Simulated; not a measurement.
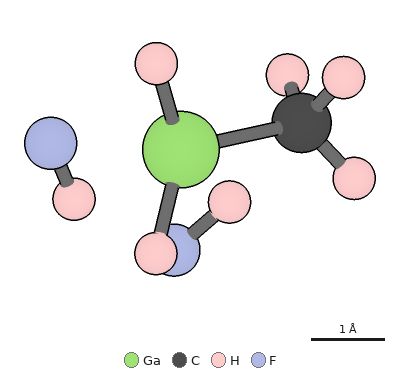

This is the input geometry for a constrained relaxation of CH7F2Ga. A ball-and-stick model, seen from a free direction.

The reaction that was planned forms Ga1–F6, H5–F8, C2–H7 and breaks Ga1–C2, H5–F6, H7–F8 (atoms numbered from 1 in input order).

Method: RKS PBE0-D4/def2-SVP.

Input file:
```yaml
crystal:
  periodic: [false, false, false]
  atoms:
    - {symbol: Ga, position_ang: [-1.028300, 0.037500, -0.313100]}
    - {symbol: C, position_ang: [0.995700, 0.158300, -0.926000]}
    - {symbol: H, position_ang: [-1.920300, -0.811000, -1.263700]}
    - {symbol: H, position_ang: [-1.723600, 1.199900, 0.455600]}
    - {symbol: H, position_ang: [-0.521600, -0.657100, 1.943900]}
    - {symbol: F, position_ang: [-1.075500, -1.289900, 1.446300]}
    - {symbol: H, position_ang: [0.694200, 0.436500, 0.557900]}
    - {symbol: F, position_ang: [0.517000, 0.487900, 1.630500]}
    - {symbol: H, position_ang: [0.821800, 0.136000, -2.012000]}
    - {symbol: H, position_ang: [1.601600, -0.737400, -0.731200]}
    - {symbol: H, position_ang: [1.639000, 1.039500, -0.788100]}
basis:
  gaussian: {orbitals: def2-SVP}
hamiltonian: {xc: pbe0, dispersion: d4}
relax: {f_tol: 0.04, max_steps: 150, escape_saddle: false, constraints: [{distance: [0, 5]}, {distance: [4, 7]}, {distance: [1, 6]}, {distance: [0, 1]}, {distance: [4, 5]}, {distance: [6, 7]}]}
```

Command:
```bash
dft run in.yaml --threads 8 --pin off --events-out ev --progress --plain --max-ram 19148MiB
```

Question: Where does the constrained relaxation end?

Answer: Over 6 geometry steps the energy falls by 8.31 kcal/mol. The largest force component left free by the constraints goes from 0.53 to 0.038 eV/Å. H9 moves most after the best rigid fit: 0.44 Å. Largest moves by element: H 0.44 Å, F 0.31 Å, Ga 0.18 Å, C 0.12 Å. Near-neighbour distances that change, for instance: Ga1–F8 2.524 → 2.963 Å, Ga1–H7 1.971 → 2.269 Å, C2–H11 1.100 → 1.107 Å, Ga1–H3 1.555 → 1.562 Å. Bond angles that change, for instance: H3–Ga1–H4 116.9° → 128.7°, Ga1–C2–H11 124.6° → 132.1°, Ga1–C2–H9 97.7° → 91.1°. Among other motions, groups turn about Ga1–C2 by about 30°.

Final geometry:

```xyz
11

Ga   -1.1693    0.0122   -0.4170
C     0.9003    0.1428   -0.8489
H    -1.7818   -1.1246   -1.2959
H    -1.8527    1.3122    0.1119
H    -0.3352   -0.6140    1.8833
F    -1.0633   -1.1194    1.4719
H     0.7851    0.4162    0.6618
F     0.8001    0.4727    1.7485
H     0.6863    0.5288   -1.8617
H     1.3401   -0.8583   -0.9596
H     1.6904    0.8316   -0.4941
```

The end point in the same view:

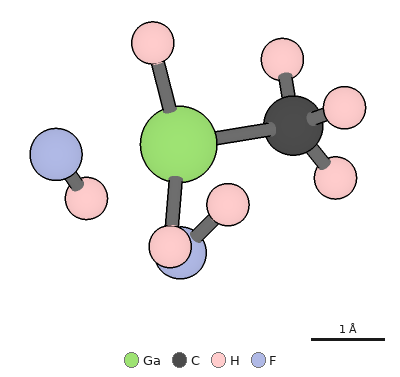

The PBE0-D4/def2-SVP run behind this (11 atoms in its input) needed 8 s of wall time on 8 threads of Arm Neoverse V2. The host was shared, so the time is rough. The program was a development build.
